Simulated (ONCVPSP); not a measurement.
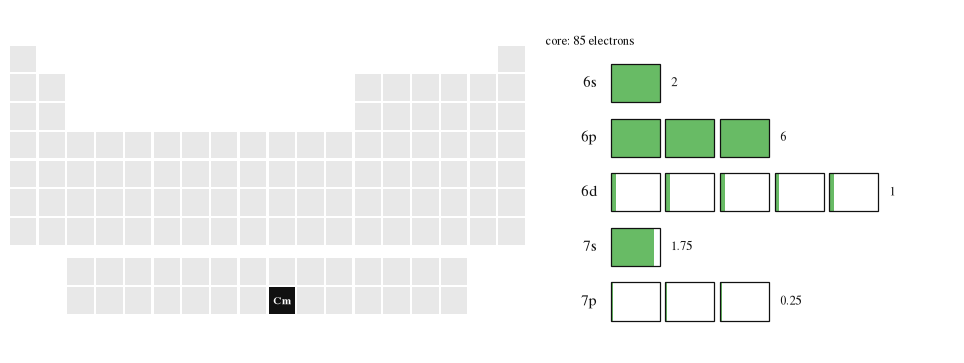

Fig. 1: Left, the place of curium in the periodic table; right, the valence shells of the reference configuration: a box for each of the 2l + 1 orbitals, shaded by the share of the shell that is filled, with the electron count at the right.

**Run report: Cm, pseudopotential generation**

Curium (Cm, Z = 96), core [Xe] 4f14 5d10 5f7, reference valence 6s2 6p6 6d1 7s1.75 7p0.25, valence charge 11. Computed at this level: ONCV potential, PBE, scalar-relativistic, made with ONCVPSP 4.0.1.

## Input file
```
# ATOM AND REFERENCE CONFIGURATION
# atsym  z   nc   nv     iexc    psfile
  Cm 96.00   14    5        4      upf
#
#   n    l    f
    1    0    2.00
    2    0    2.00
    2    1    6.00
    3    0    2.00
    3    1    6.00
    3    2   10.00
    4    0    2.00
    4    1    6.00
    4    2   10.00
    4    3   14.00
    5    0    2.00
    5    1    6.00
    5    2   10.00
    5    3    7.00
    6    0    2.00
    6    1    6.00
    6    2    1.00
    7    0    1.75
    7    1    0.25
#
# PSEUDOPOTENTIAL AND OPTIMIZATION
# lmax
    2
#
#   l,   rc,      ep,       ncon, nbas, qcut
    0    2.25    0.00    3    6    5.70
    1    2.30    0.00    4    7    6.40
    2    3.55    0.00    3    8    5.30
#
# LOCAL POTENTIAL
# lloc, lpopt,  rc(5),   dvloc0
    4    4    1.40    0.00
#
# VANDERBILT-KLEINMAN-BYLANDER PROJECTORs
# l, nproj, debl
    0    2    2.60
    1    2    3.10
    2    2    1.90
#
# MODEL CORE CHARGE
# icmod, fcfact, rcfact
    0    0.00    0.00
#
# LOG DERIVATIVE ANALYSIS
# epsh1, epsh2, depsh
   -4.00    5.00    0.02
#
# OUTPUT GRID
# rlmax, drl
    6.00    0.01
#
# TEST CONFIGURATIONS
# ncnf
    4
# nvcnf
#   n    l    f
    5
    6    0    2.00
    6    1    6.00
    6    2    1.00
    7    0    2.00
    7    1    0.00
#
    5
    6    0    2.00
    6    1    6.00
    6    2    1.00
    7    0    1.00
    7    1    0.00
#
    5
    6    0    2.00
    6    1    6.00
    6    2    1.00
    7    0    0.00
    7    1    0.00
#
    5
    6    0    2.00
    6    1    6.00
    6    2    0.00
    7    0    0.00
    7    1    0.00
#
```

Hardware: 1 CPU thread, shared host.

Command:
```bash
oncvpsp.x < Cm.dat > Cm.out
```

## Log (extracts)
```
ONCVPSP  (Optimized Norm-Conservinng Vanderbilt PSeudopotential)
scalar-relativistic version 4.0.1

#   n    l    f        energy (Ha)
    1    0    2.00    -4.7401597E+03
    2    0    2.00    -9.0111119E+02
    2    1    6.00    -7.3590168E+02
    3    0    2.00    -2.3073414E+02
    3    1    6.00    -1.8538242E+02
    3    2   10.00    -1.4884767E+02
    4    0    2.00    -6.0370109E+01
    4    1    6.00    -4.5596801E+01
    4    2   10.00    -3.1701439E+01
    4    3   14.00    -1.7298670E+01
    5    0    2.00    -1.3771162E+01
    5    1    6.00    -9.1101996E+00
    5    2   10.00    -4.4632923E+00
    5    3    7.00    -2.6490945E-01
    6    0    2.00    -2.0751236E+00
    6    1    6.00    -9.6877386E-01
    6    2    1.00    -8.5307856E-02
    7    0    1.75    -1.7591541E-01
    7    1    0.25    -4.8003467E-02

Reference configufation results
  iterations    33
  all-electron total energy (Ha)   -3.12256244D+04

Begin loop to  construct optimized pseudo wave functions
and semi-local pseudopoentials for all angular momenta

Calculating optimized projector #   1

 for l=   0

    Fraction of norm inside rc  0.969140
    Optimizing pswf for qcut=   5.71 a_B^-1,  ecut=  16.28 Ha
    Residual kinetic energy error=  2.61D-06 Ha

    Energy error per electron        Cutoff
         Ha          eV             Ha
         0.01000     0.27211        8.06
         0.00100     0.02721       10.84
         0.00010     0.00272       13.00
         0.00001     0.00027       14.78

Calculating optimized projector #   2

 for l=   0

    Fraction of norm inside rc  0.085683
    Optimizing pswf for qcut=   5.71 a_B^-1,  ecut=  16.28 Ha
    Residual kinetic energy error=  1.08D-06 Ha

    Energy error per electron        Cutoff
         Ha          eV             Ha
         0.01000     0.27211        6.22
         0.00100     0.02721       10.18
         0.00010     0.00272       12.69
         0.00001     0.00027       14.52

Calculating optimized projector #   1

 for l=   1

    Fraction of norm inside rc  0.866075
    Optimizing pswf for qcut=   6.41 a_B^-1,  ecut=  20.51 Ha
    Residual kinetic energy error=  2.31D-07 Ha

    Energy error per electron        Cutoff
         Ha          eV             Ha
         0.01000     0.27211        8.01
         0.00100     0.02721       12.49
         0.00010     0.00272       15.37
         0.00001     0.00027       17.41

Calculating optimized projector #   2

 for l=   1

    Fraction of norm inside rc  0.025707
    Optimizing pswf for qcut=   6.41 a_B^-1,  ecut=  20.51 Ha
    Residual kinetic energy error=  6.99D-08 Ha

    Energy error per electron        Cutoff
         Ha          eV             Ha
         0.01000     0.27211        2.82
         0.00100     0.02721        8.35
         0.00010     0.00272       13.05
         0.00001     0.00027       16.07

   Wellstate for l =  2  n =  9
     eigenvalue =   1.8147
     asymptotic potential =   2.3147
     half-point radius =  6.2048

Calculating optimized projector #   1

 for l=   2

    Fraction of norm inside rc  0.688141
    Optimizing pswf for qcut=   5.30 a_B^-1,  ecut=  14.06 Ha
    Residual kinetic energy error=  9.34D-11 Ha

    Energy error per electron        Cutoff
         Ha          eV             Ha
         0.01000     0.27211        4.11
         0.00100     0.02721        5.85
         0.00010     0.00272        7.32
         0.00001     0.00027        8.65

Calculating optimized projector #   2

 for l=   2

    Fraction of norm inside rc  0.236168
    Optimizing pswf for qcut=   5.30 a_B^-1,  ecut=  14.06 Ha
    Residual kinetic energy error=  5.24D-09 Ha

    Energy error per electron        Cutoff
         Ha          eV             Ha
         0.01000     0.27211        5.47
         0.00100     0.02721        7.02
         0.00010     0.00272        8.22
         0.00001     0.00027        8.92

Construct Vanderbilt / Kleinmman-Bylander projectors

B matrix Hermiticity error, ll=   0
   1   2    2.1276E-04

  Orthonormal projector coefficients  7.5515E+00  1.4055E+00

B matrix Hermiticity error, ll=   1
   1   2    4.9931E-05

  Orthonormal projector coefficients  6.5512E+00  1.0560E+00

B matrix Hermiticity error, ll=   2
   1   2    7.9487E-05

  Orthonormal projector coefficients  4.0427E+00  4.3780E-01

Pseudoatom total energy  -35.785905

Diagnostic tests using Vanderbilt-Kleinman-Bylander pseudopotentials
  1 or more projectors used as specified by nproj input data

   l    rcore       rmatch      e in        delta e   norm test  slope test

   0   2.2610852   2.3297367  -2.0751236   0.0000012   1.0001738   1.0001630
   0   2.2610852   2.3297367  -0.1759154   0.0000034   1.0000402   1.0000148

   1   2.3020295   2.3719241  -0.9687739  -0.0000010   1.0001095   1.0001144
   1   2.3020295   2.3719241  -0.0480035   0.0000009   1.0000321   1.0000285

   2   3.5625705   3.6707379  -0.0853079  -0.0000004   1.0000186   1.0000177
   2   3.5625705   3.6707379   1.8146921   0.0000019   1.0001020   1.0001020

 Testing for bound ghosts
   n   l    E NL Schr. Eq   E Basis Diag.   E Cutoff

   1   0       -2.075122       -2.075063     25.31
   2   0       -0.175912       -0.158346     25.31

   2   1       -0.968775       -0.968770     42.20
   3   1       -0.048003        0.023454     42.20

   3   2       -0.085308       -0.084920     27.14

 Testing for highly-localized positive-energy ghosts
       l    <radius>/rc     E Basis Diag.   E Cutoff

       0        0.604452        2.561327     25.31  WARNING - GHOST(+)

Test configuration 0

   n   l     f        eae           eps        diff
   1   0  2.0000-4740.15971819
   2   0  2.0000 -901.11119351
   2   1  6.0000 -735.90167749
   3   0  2.0000 -230.73413819
   3   1  6.0000 -185.38241540
   3   2 10.0000 -148.84767441
   4   0  2.0000  -60.37010926
   4   1  6.0000  -45.59680145
   4   2 10.0000  -31.70143878
   4   3 14.0000  -17.29867043
   5   0  2.0000  -13.77116201
   5   1  6.0000   -9.11019959
   5   2 10.0000   -4.46329229
   5   3  7.0000   -0.26490945
   6   0  2.0000   -2.07512357   -2.07512237    1.21D-06
   6   1  6.0000   -0.96877386   -0.96877484   -9.79D-07
   6   2  1.0000   -0.08530786   -0.08530824   -3.82D-07
   7   0  1.7500   -0.17591541   -0.17591203    3.39D-06
   7   1  0.2500   -0.04800347   -0.04800259    8.76D-07

    Total energies and differences
      AE_ref= -3.12256244D+04  AE_tst= -3.12256244D+04  dif=  0.00D+00
      PS_ref= -3.57859049D+01  PS_tst= -3.57859049D+01  dif=  2.84D-14
      PSP excitation error= -2.84D-14

Test configuration 1

   n   l     f        eae           eps        diff
   1   0  2.0000-4740.14456048
   2   0  2.0000 -901.09617575
   2   1  6.0000 -735.88666350
   3   0  2.0000 -230.71916130
   3   1  6.0000 -185.36743884
   3   2 10.0000 -148.83270103
   4   0  2.0000  -60.35510509
   4   1  6.0000  -45.58179679
   4   2 10.0000  -31.68643659
   4   3 14.0000  -17.28367390
   5   0  2.0000  -13.75614870
   5   1  6.0000   -9.09517914
   5   2 10.0000   -4.44826456
   5   3  7.0000   -0.24988151
   6   0  2.0000   -2.05989006   -2.05899425    8.96D-04
   6   1  6.0000   -0.95364642   -0.95304433    6.02D-04
   6   2  1.0000   -0.07374954   -0.07365641    9.31D-05
   7   0  2.0000   -0.16635620   -0.16634736    8.84D-06

    Total energies and differences
      AE_ref= -3.12256244D+04  AE_tst= -3.12256561D+04  dif= -3.16D-02
      PS_ref= -3.57859049D+01  PS_tst= -3.58175676D+01  dif= -3.17D-02
      PSP excitation error=  2.43D-05

Test configuration 2

   n   l     f        eae           eps        diff
   1   0  2.0000-4740.38169311
   2   0  2.0000 -901.33230017
   2   1  6.0000 -736.12279464
   3   0  2.0000 -230.95495246
   3   1  6.0000 -185.60323064
   3   2 10.0000 -149.06846491
   4   0  2.0000  -60.59098764
   4   1  6.0000  -45.81767896
   4   2 10.0000  -31.92229946
   4   3 14.0000  -17.51950372
   5   0  2.0000  -13.99198447
   5   1  6.0000   -9.33104959
   5   2 10.0000   -4.68413929
   5   3  7.0000   -0.48560175
   6   0  2.0000   -2.29636862   -2.29979835   -3.43D-03
   6   1  6.0000   -1.18986085   -1.19218085   -2.32D-03
   6   2  1.0000   -0.28776700   -0.28807640   -3.09D-04
   7   0  1.0000   -0.36333840   -0.36285847    4.80D-04

    Total energies and differences
      AE_ref= -3.12256244D+04  AE_tst= -3.12253936D+04  dif=  2.31D-01
      PS_ref= -3.57859049D+01  PS_tst= -3.55551389D+01  dif=  2.31D-01
      PSP excitation error=  5.65D-05

Test configuration 3

   n   l     f        eae           eps        diff
   1   0  2.0000-4740.65808961
   2   0  2.0000 -901.60723908
   2   1  6.0000 -736.39774501
   3   0  2.0000 -231.22917734
   3   1  6.0000 -185.87745222
   3   2 10.0000 -149.34267322
   4   0  2.0000  -60.86531688
   4   1  6.0000  -46.09200579
   4   2 10.0000  -32.19659781
   4   3 14.0000  -17.79373307
   5   0  2.0000  -14.26617465
   5   1  6.0000   -9.60530148
   5   2 10.0000   -4.95844782
   5   3  7.0000   -0.75912381
   6   0  2.0000   -2.57127841   -2.58208999   -1.08D-02
   6   1  6.0000   -1.46269050   -1.46985358   -7.16D-03
   6   2  1.0000   -0.53375787   -0.53483380   -1.08D-03

    Total energies and differences
      AE_ref= -3.12256244D+04  AE_tst= -3.12249220D+04  dif=  7.02D-01
      PS_ref= -3.57859049D+01  PS_tst= -3.50843115D+01  dif=  7.02D-01
      PSP excitation error=  7.94D-04

Test configuration 4

psatom: WARNING lschvkbb convergence error n,l,iter=   3   1   3
ea(ii),et,emin,emax -4.800259E-02 -5.280285E-02 -5.280285E-02 -5.280285E-02
run_config: WARNING for fully non-local PS atom, stg. 1
 WARNING no output for configuration 5
```

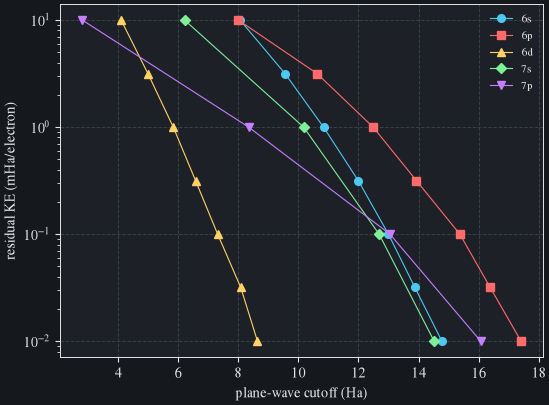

Fig. 2: Residual kinetic energy of the pseudo-waves (the first of each channel, and further valence shells) beyond the plane-wave cutoff, as the generator prints it.

- Cutoffs for 1 mHa per electron: 6p: 12 Ha; 6s: 11 Ha; 7s: 10 Ha; 7p: 8.3 Ha; 6d: 5.8 Ha.
- Cutoffs for the occupied states: 12 Ha for 1 mHa and 15 Ha for 0.1 mHa per electron. The first is set by 6p.
- Hardest wave at 1 mHa per electron: 6p, with rc = 2.30 bohr and qcut = 6.4 1/bohr. The optimisation minimises, but can't always remove, the kinetic energy above qcut²/2 = 20.5 Ha, and a larger rc would as a rule soften the wave at some cost in transferability.

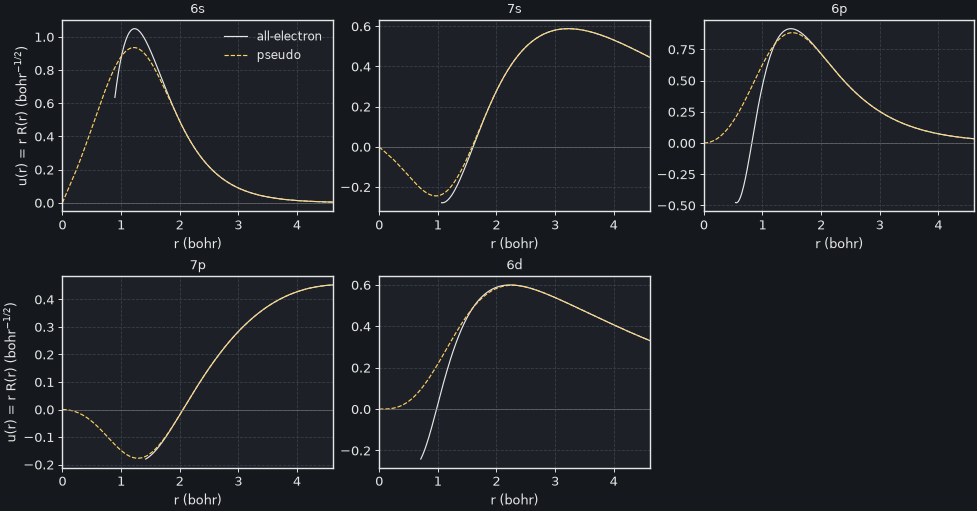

Fig. 3: All-electron valence functions (solid) with their pseudo partners (dashed). The innermost oscillations of some all-electron curves aren't drawn. Reference configuration 6s2 6p6 6d1 7s1.75 7p0.25.

- Matching radii: 6s at 2.25 bohr; 7s at 2.25 bohr; 6p at 2.30 bohr; 7p at 2.30 bohr; 6d at 3.55 bohr. The curves merge smoothly, so the plot gives these only roughly.
- Nodes of the pseudo-waves: 6s has no node; 7s has a node at about 1.6 bohr; 6p has no node; 7p has a node at about 2.1 bohr; 6d has no node. A node in 7s and 7p is expected, since a lower shell of the same l is also in the valence and the two must stay orthogonal.
- Cutoffs needed: 12 Ha (loose) and 15 Ha (tight), as the cutoffs at which the residual kinetic energy of the hardest occupied pseudo-wave falls to 1 and 0.1 mHa per electron.

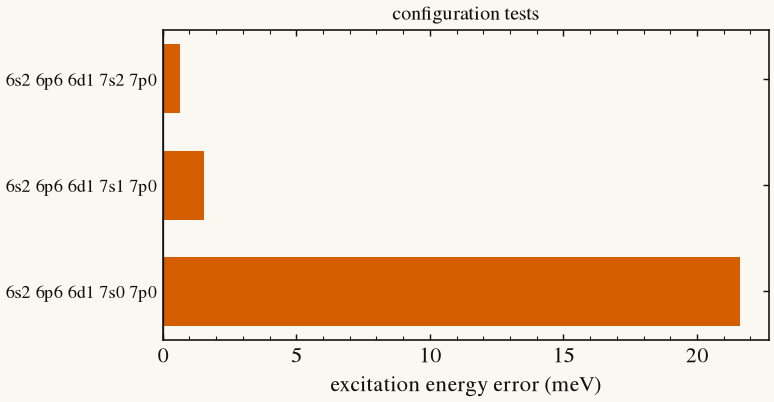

Fig. 4: Errors, all-electron minus pseudo, of the energies of valence configurations relative to the unpolarised reference 6s2 6p6 6d1 7s1.75 7p0.25. Not all tests gave a result: 1 of 4 tests not solved.

- Worst configuration: 6s2 6p6 6d1 7s0 7p0 (charge +2): the error is +22 meV on an all-electron energy of +19.11 eV relative to the reference, or 0.11 %.
- Errors in meV: 6s2 6p6 6d1 7s2 7p0: +0.7; 6s2 6p6 6d1 7s1 7p0: +1.5; 6s2 6p6 6d1 7s0 7p0: +22.
- Configurations within 10 meV and within 50 meV: 2 and 3 of 3.

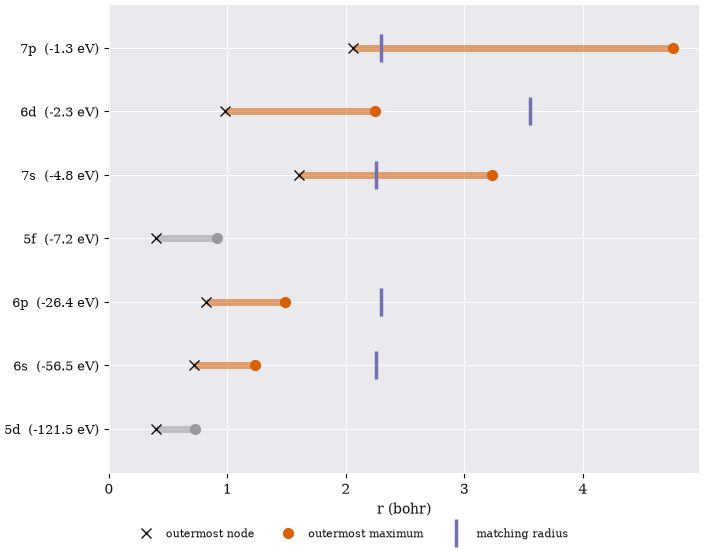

Fig. 5: Outer shells of the all-electron reference atom: each bar runs from the outermost node (or the nucleus) to the outermost maximum of u(r); the tick is the radius chosen for the pseudo-wave. Shells without a tick have no pseudo-wave of their own. Levels, nodes and maxima are from ld1.x, scalar-relativistic.

- Radii against the shells: 6s: 2.25 bohr, outside the maximum; 6p: 2.30 bohr, outside the maximum; 7s: 2.25 bohr, between node and maximum; 6d: 3.55 bohr, outside the maximum; 7p: 2.30 bohr, between node and maximum.

## Summary

- outcome: generated, with a spurious state above the valence levels
- cutoffs needed: 12 Ha and 15 Ha (the cutoffs at which the residual kinetic energy of the hardest occupied pseudo-wave falls to 1 and 0.1 mHa per electron)
- ghost test: no bound ghost flagged; GHOST(+) flagged for s at 69.7 eV
- configuration tests: 1 of 4 tests not solved
- largest excitation error among the tests solved: +22 meV (all-electron minus pseudo) for 6s2 6p6 6d1 7s0 7p0
- clearest signs, in the scattering phases, of states that the all-electron atom lacks: s near 2.6 Ha
- range over which the phases arctan(r R′/R) at the test radius agree within 0.05 rad (a looser test near the poles than one of phase shifts): s: up to about 2.3 Ha; p: up to about 4.8 Ha; d: up to about 3.0 Ha; f: not judged, local potential alone
- wall time: 5.6 s

## Notes

The scattering phases show an s state near 2.6 Ha, 2.7 Ha above the channel's reference energy, that the all-electron atom lacks; it spoils states at that energy. Warnings of the program, in the generation or the tests: psatom: WARNING lschvkbb convergence error n,l,iter= 3 1 3. The open f shell is frozen into the core, so the potential fits one valence alone and carries no f magnetism.
